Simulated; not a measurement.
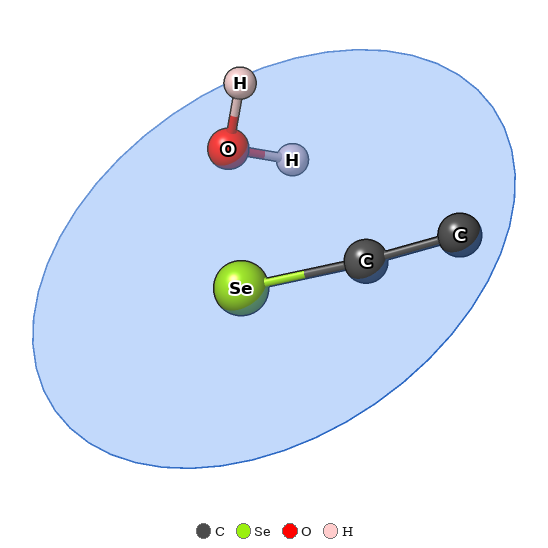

All proper rotation axes (lines) and mirror planes (discs) of the structure are drawn in. Atoms fade into the background with distance from the viewer. Computed geometry: PBE0-D4/def2-TZVP optimisation. No frequency run is at hand to confirm it as a minimum.

Name the symmetry elements and the point group.

It has 1 mirror plane. Point group Cs. The group has 2 operations. The geometry is achiral, and symmetry allows a dipole moment.

The PBE0-D4/def2-TZVP run behind this (6 atoms in its input) took 29 s of wall time on 2 threads of Intel Xeon 6975P-C. The host was shared with other jobs. The program was a development build.
